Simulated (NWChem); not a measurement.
# Single-point calculation, with input and output: SiHCl$_{2}$F

System: SiHCl$_{2}$F, SMILES F[SiH](Cl)Cl.
Method: PBE/STO-3G, RKS (NWChem 7.3.0).

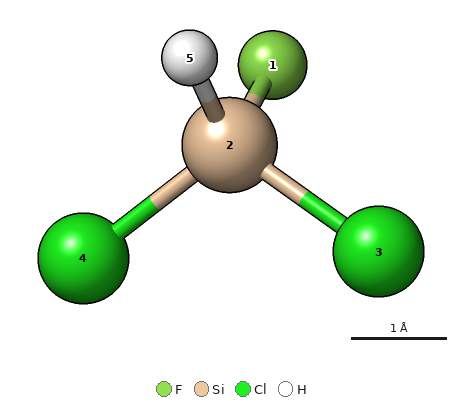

Fig. 1: The structure as given in the input (ball-and-stick view, seen at a tilt; atoms are numbered from 1 in the order of the input). Bond lengths as drawn: Cl–Si 2.02 Å, F–Si 1.58 Å and H–Si 1.47 Å.

**The input**
```
start sp
title "Cl2FHSi PBE"
memory 2200 mb
charge 0

geometry units angstrom noautosym nocenter noautoz
  F     0.025540   -0.667980    1.475200
  Si    0.105740   -0.033680    0.029100
  Cl   -0.521860    1.887020    0.139800
  Cl   -1.102760   -1.093980   -1.200000
  H     1.493340   -0.091380   -0.444100
end

basis spherical bse
  * library STO-3G
end

dft
  xc xpbe96 cpbe96
  mult 1
  grid fine
  convergence energy 1e-08
  maxiter 100
  mulliken
  print low
end

task dft energy
```

Machine: 1 thread of Intel Xeon (Sapphire Rapids), 16 GiB of memory available, shared host.

Launched with:
```bash
nwchem sp.nw > sp.out
```

**What the program printed**
```
Northwest Computational Chemistry Package (NWChem) 7.3.0
             --------------------------------------------------------

           Job information
           ---------------

    nwchem branch   = 7.3.0
    use scalapack   = T
    input           = sp.nw
    prefix          = sp.
    data base       = ./sp.db
    status          = startup
    nproc           =        1

           Memory information
           ------------------

    heap     =     72089596 doubles =      550.0 Mbytes
    stack    =     72089601 doubles =      550.0 Mbytes
    global   =    144179200 doubles =     1100.0 Mbytes (distinct from heap & stack)
    total    =    288358397 doubles =     2200.0 Mbytes
    verify   = yes
    hardfail = no

           Directory information
           ---------------------

  0 permanent = .
  0 scratch   = .

                                NWChem Input Module
                                -------------------

                                    Cl2FHSi PBE
                                    -----------

 Scaling coordinates for geometry "geometry" by  1.889725989
 (inverse scale =  0.529177249)

                             Geometry "geometry" -> ""
                             -------------------------

 Output coordinates in angstroms (scale by  1.889725989 to convert to a.u.)

  No.       Tag          Charge          X              Y              Z
 ---- ---------------- ---------- -------------- -------------- --------------
    1 F                    9.0000     0.02554000    -0.66798000     1.47520000
    2 Si                  14.0000     0.10574000    -0.03368000     0.02910000
    3 Cl                  17.0000    -0.52186000     1.88702000     0.13980000
    4 Cl                  17.0000    -1.10276000    -1.09398000    -1.20000000
    5 H                    1.0000     1.49334000    -0.09138000    -0.44410000

      Atomic Mass
      -----------

      F                 18.998400
      Si                27.976930
      Cl                34.968850
      H                  1.007825

 Effective nuclear repulsion energy (a.u.)     281.0985185576

            Nuclear Dipole moment (a.u.)
            ----------------------------
        X                 Y               Z
 ---------------- ---------------- ----------------
   -46.1376222167    13.0522618141    -9.0391263212

            XYZ format geometry
            -------------------
     5
 geometry
 F                     0.02554000    -0.66798000     1.47520000
 Si                    0.10574000    -0.03368000     0.02910000
 Cl                   -0.52186000     1.88702000     0.13980000
 Cl                   -1.10276000    -1.09398000    -1.20000000
 H                     1.49334000    -0.09138000    -0.44410000

 ==============================================================================
                                internuclear distances
 ------------------------------------------------------------------------------
       center one      |      center two      | atomic units |  angstroms
 ------------------------------------------------------------------------------
    2 Si               |   1 F                |     2.98790  |     1.58113
    3 Cl               |   2 Si               |     3.82417  |     2.02367
    4 Cl               |   2 Si               |     3.82425  |     2.02371
    5 H                |   2 Si               |     2.77261  |     1.46720
 ------------------------------------------------------------------------------
                         number of included internuclear distances:          4
 ==============================================================================

 ==============================================================================
                                 internuclear angles
 ------------------------------------------------------------------------------
        center 1       |       center 2       |       center 3       |  degrees
 ------------------------------------------------------------------------------
    1 F                |   2 Si               |   3 Cl               |   108.36
    1 F                |   2 Si               |   4 Cl               |   108.36
    1 F                |   2 Si               |   5 H                |   109.10
    3 Cl               |   2 Si               |   4 Cl               |   110.20
    3 Cl               |   2 Si               |   5 H                |   110.38
    4 Cl               |   2 Si               |   5 H                |   110.38
 ------------------------------------------------------------------------------
                            number of included internuclear angles:          6
 ==============================================================================

 Summary of "ao basis" -> "" (spherical)
 ------------------------------------------------------------------------------
       Tag                 Description            Shells   Functions and Types
 ---------------- ------------------------------  ------  ---------------------
 *                           STO-3G                   on all atoms

  pbe96 is a nonlocal functional; adding pw91lda local functional.

                                 NWChem DFT Module
                                 -----------------

                                    Cl2FHSi PBE

                      Basis "ao basis" -> "ao basis" (spherical)
                      -----
  [basis functions not shown]

 Summary of "ao basis" -> "ao basis" (spherical)
 ------------------------------------------------------------------------------
       Tag                 Description            Shells   Functions and Types
 ---------------- ------------------------------  ------  ---------------------
 F                           STO-3G                  3        5   2s1p
 Si                          STO-3G                  5        9   3s2p
 Cl                          STO-3G                  5        9   3s2p
 H                           STO-3G                  1        1   1s

  Caching 1-el integrals
   Time after variat. SCF:      0.1

     ---------------------------------------------
      Total Density - Mulliken Population Analysis
     ---------------------------------------------

    Atom       Charge   Shell Charges
 -----------   ------   -------------------------------------------------------
    1 F    9     9.55   2.00  1.94  5.62
    2 Si  14    12.14   2.00  1.99  5.86  1.01  1.28
    3 Cl  17    17.58   2.00  2.00  5.99  1.96  5.63
    4 Cl  17    17.58   2.00  2.00  5.99  1.96  5.63
    5 H    1     1.15   1.15
   Time prior to 1st pass:      0.1

           Memory utilization after 1st SCF pass:
           Heap Space remaining (MW):       36.83            36825148
          Stack Space remaining (MW):       72.09            72089260

   convergence    iter        energy       DeltaE   RMS-Dens  Diis-err    time
 ---------------- ----- ----------------- --------- --------- ---------  ------
 d= 0,ls=0.0,diis     1  -1294.7629762942 -1.58D+03  1.03D-01  7.55D-01     0.4
 d= 0,ls=0.0,diis     2  -1294.2380392132  5.25D-01  6.84D-02  5.48D+00     0.6
 d= 0,ls=0.0,diis     3  -1294.9189090659 -6.81D-01  2.24D-02  1.37D-01     0.8
 d= 0,ls=0.0,diis     4  -1294.9470783519 -2.82D-02  6.46D-03  2.04D-02     1.0
 d= 0,ls=0.0,diis     5  -1294.9512158046 -4.14D-03  3.91D-04  9.21D-05     1.2
  Resetting Diis
 d= 0,ls=0.0,diis     6  -1294.9512341726 -1.84D-05  3.04D-05  1.47D-07     1.5
 d= 0,ls=0.0,diis     7  -1294.9512342078 -3.52D-08  1.45D-05  2.09D-08     1.7
 d= 0,ls=0.0,diis     8  -1294.9512342100 -2.15D-09  6.63D-06  1.33D-08     1.9

         Total DFT energy =    -1294.951234209977
      One electron energy =    -2356.382739090590
           Coulomb energy =      868.025974071147
    Exchange-Corr. energy =      -87.692987748140
 Nuclear repulsion energy =      281.098518557606

 Numeric. integr. density =       57.999999443793

     Total iterative time =      1.9s

     ---------------------------------------------
      Total Density - Mulliken Population Analysis
     ---------------------------------------------

    Atom       Charge   Shell Charges
 -----------   ------   -------------------------------------------------------
    1 F    9     9.17   2.00  1.97  5.20
    2 Si  14    13.15   2.00  1.98  5.87  1.20  2.10
    3 Cl  17    17.30   2.00  2.00  5.99  1.99  5.33
    4 Cl  17    17.30   2.00  2.00  5.99  1.99  5.33
    5 H    1     1.07   1.07

     -------------------------------------------
      Total Density - Lowdin Population Analysis
     -------------------------------------------

    Atom       Charge   Shell Charges
 -----------   ------   -------------------------------------------------------
    1 F    9     9.12   2.00  1.90  5.23
    2 Si  14    13.27   2.00  1.98  5.82  1.16  2.32
    3 Cl  17    17.25   2.00  2.00  5.98  1.94  5.34
    4 Cl  17    17.25   2.00  2.00  5.98  1.94  5.34
    5 H    1     1.10   1.10

 Task  times  cpu:        1.9s     wall:        1.9s
 Total times  cpu:        1.9s     wall:        1.9s
```

**Results in brief**

- outcome: converged
- total energy: −1294.951234 hartree
- wall time: 2.5 s
- peak memory: 0.11 GiB
